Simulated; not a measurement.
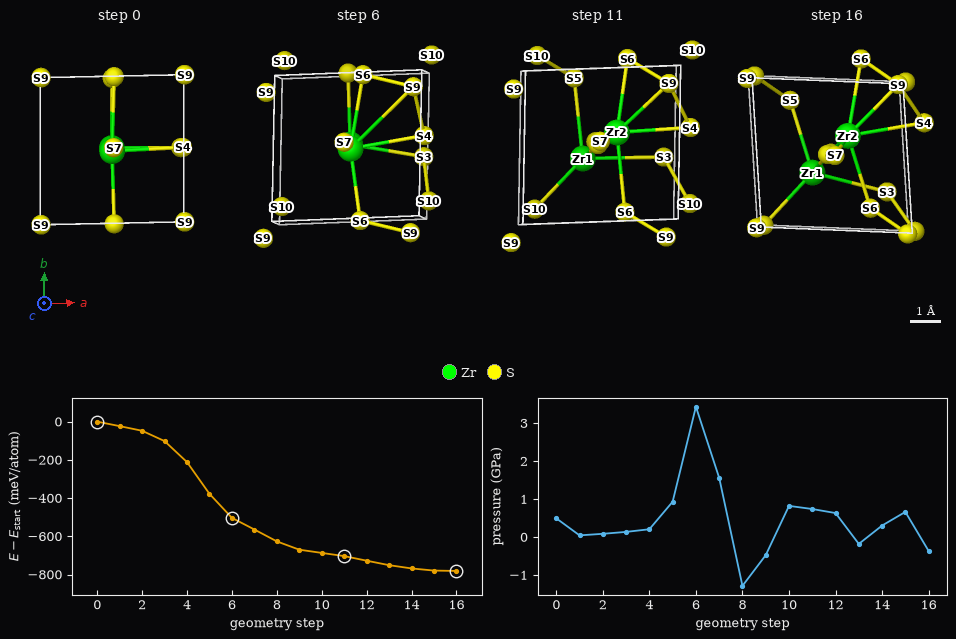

Frames of a relaxation of a crystal of ZrS4 (a generated structure, set up in P1) (coarse preliminary run), marked on the history of the run. A ball-and-stick model of the cell of the calculation, seen along the c axis.

Method: DFT PBE, scalar-relativistic, plane waves, PAW.

The input:
```yaml
crystal:
  lattice:
    - [4.8927455448, 0.0492270582, -0.0842002159]
    - [0.0492270582, 5.0123744435, 0.0513178353]
    - [-0.1684004319, 0.1026356706, 9.9962876222]
  atoms:
    - { symbol: Zr, position: [0.4983634378, 0.5112696903, 0.2533314719] }
    - { symbol: Zr, position: [0.4997669626, 0.4908068165, 0.7437184784] }
    - { symbol: S, position: [-0.021961049, 0.5047457227, 0.2576552466] }
    - { symbol: S, position: [-0.0093754232, 0.5057824964, 0.7506998088] }
    - { symbol: S, position: [0.5001566154, -0.0149778905, 0.2559339539] }
    - { symbol: S, position: [0.5142775719, -0.0035530895, 0.7453693562] }
    - { symbol: S, position: [0.5103269153, 0.513726266, 0.0034293845] }
    - { symbol: S, position: [0.4983455689, 0.4915949155, 0.4992106454] }
    - { symbol: S, position: [0.0053834146, -0.0015031432, -0.0052183655] }
    - { symbol: S, position: [0.0047159857, 0.0021082157, 0.4958700198] }
basis:
  ecutwfc: 420
kpoints:
  mp_grid: { grid: [4, 4, 2] }
hamiltonian:
  xc: pbe
scf:
  occupations: { method: gaussian, width: 0.2 }
  lower_state_search: "off"
output:
  forces: true
  stress: true
  eigenvalues: true
relax:
  adjacent_minimum: "off"
  f_tol: 0.025
  max_steps: 60
  cell: { stress_tol: 0.25 }
```

Run as
```bash
dft run input.yaml --threads 1 --pin off --max-ram 2048MiB --backend cpu --events-out ev --progress --plain --runs-dir out
```

What happens along the run?

The run was cut off at its time limit before the relaxation converged, so the last structure is only a point on the way. The largest move relative to the cell is that of S5, 1.36 Å roughly along [−2 −1 0]. Largest moves by element: S 1.36 Å, Zr 1.10 Å. The volume changes by −0.1 %, with a 4.894 → 5.149 Å (+5.2 %), b 5.013 → 5.097 Å (+1.7 %), c 9.998 → 9.375 Å (−6.2 %), α 88.8° → 89.9°, β 91.9° → 90.2°, γ 88.9° → 95.9°. Among the contacts that change: Zr2–S9 4.357 → 2.578 Å, Zr1–S10 4.315 → 2.573 Å, S4–S9 3.507 → 2.113 Å, S5–S10 3.469 → 2.122 Å. New bonds form: S3–S10 (3.43 → 2.11 Å), S4–S9 (3.51 → 2.11 Å), S5–S10 (3.47 → 2.12 Å), S6–S9 (3.40 → 2.12 Å). Among the angles between lasting bonds that change: S5–Zr1–S5 178.8° → 140.6°, Zr1–S5–Zr1 178.8° → 140.6°, S7–Zr1–S8 177.6° → 139.9°. The space group stays P1 (No. 1). Over 16 geometry steps the energy falls by 781 meV per atom. The largest force component goes from 1.2 to 0.14 eV/Å. The pressure goes from 0.49 to −0.37 GPa. From step 0 to 6: S9 moves most (1.02 Å), volume −0.5 %, energy −504 meV per atom. From step 6 to 11: Zr and S atoms move most (0.80 Å), volume +8.2 %, energy −200 meV per atom. From step 11 to 16: S atoms move most (0.81 Å), volume −7.2 %, energy −77.7 meV per atom.

The PBE cell relaxation behind this (10 atoms in its input) was stopped at its time limit after 5.4 min of wall time on one thread of Arm Neoverse V2, with a peak memory of 0.49 GiB. The host was shared, so the time is rough. The program was a development build.
